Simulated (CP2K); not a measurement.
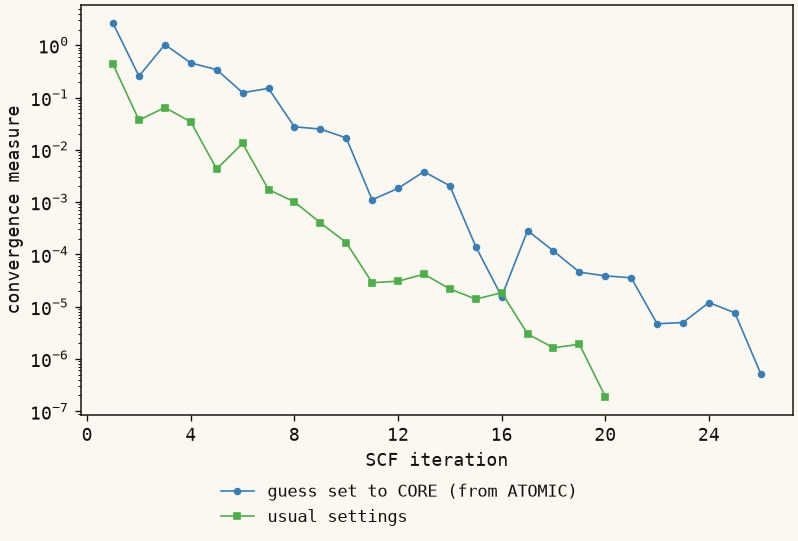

Two SCF runs that differ in one setting.
System: SiH4 (SMILES [SiH4]).
Method: RKS PBE, pcseg-0 in CP2K 2026.2.

Question: How did each SCF end?

Answer: “usual settings” converged in 20 iterations. “guess set to CORE (from ATOMIC)” converged in 26 iterations. A core-Hamiltonian guess ignores the electrons' repulsion and starts much further from the solution. Both end at the same energy within 1 meV.
